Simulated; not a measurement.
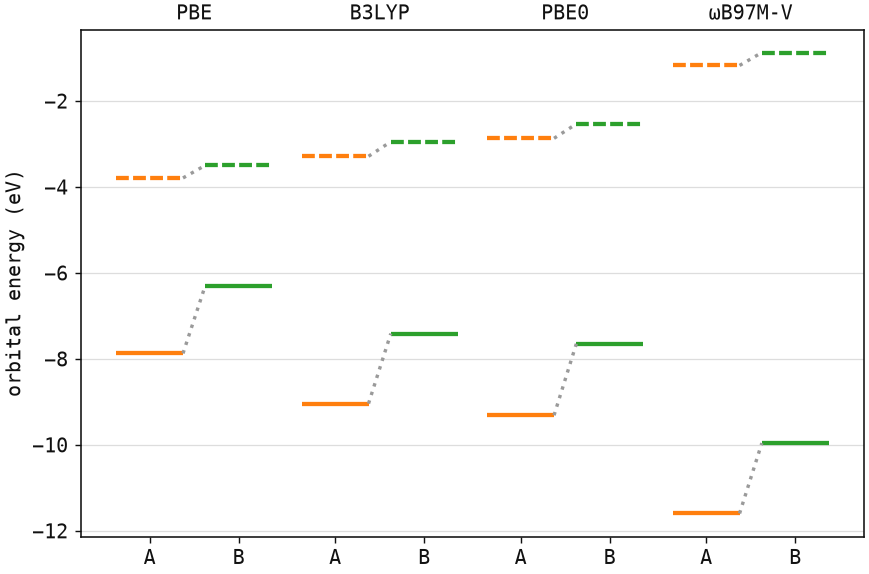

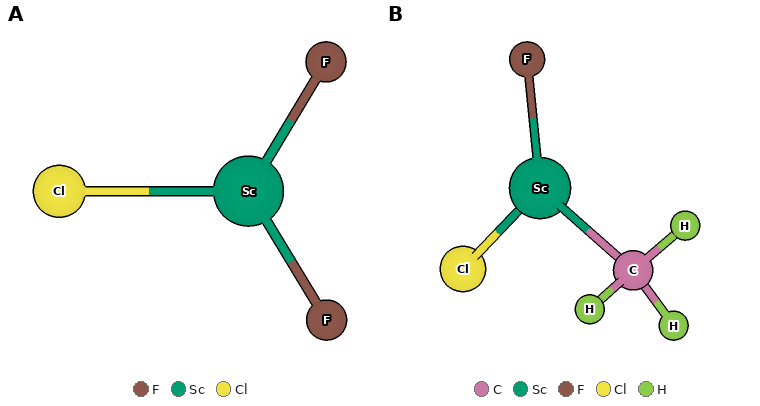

One change: A, ScClF₂ (SMILES [F][Sc]([F])[Cl]), becomes B, CH₃ClFSc (SMILES [CH3][Sc]([F])[Cl]). F on Sc is replaced by CH₃. HOMO (solid) and LUMO (dashed) computed in def2-TZVPP at PBE0-D4/def2-TZVP geometries, both minima by their frequencies, gas phase.

> What does the change do to HOMO and LUMO?

PBE: the HOMO rises by 1.58 eV, the LUMO rises by 0.29 eV, and the separation goes from 4.08 to 2.80 eV. B3LYP: the HOMO rises by 1.63 eV, the LUMO rises by 0.34 eV, and the separation goes from 5.75 to 4.46 eV. PBE0: the HOMO rises by 1.66 eV, the LUMO rises by 0.33 eV, and the separation goes from 6.44 to 5.12 eV. ωB97M-V: the HOMO rises by 1.64 eV, the LUMO rises by 0.30 eV, and the separation goes from 10.42 to 9.09 eV.

> Do the functionals agree on the effect?

They agree on the direction for both levels; the HOMO shift lies between 1.58 and 1.66 eV and the LUMO shift between 0.29 and 0.34 eV, while the separations themselves differ by up to 6.3 eV between functionals.
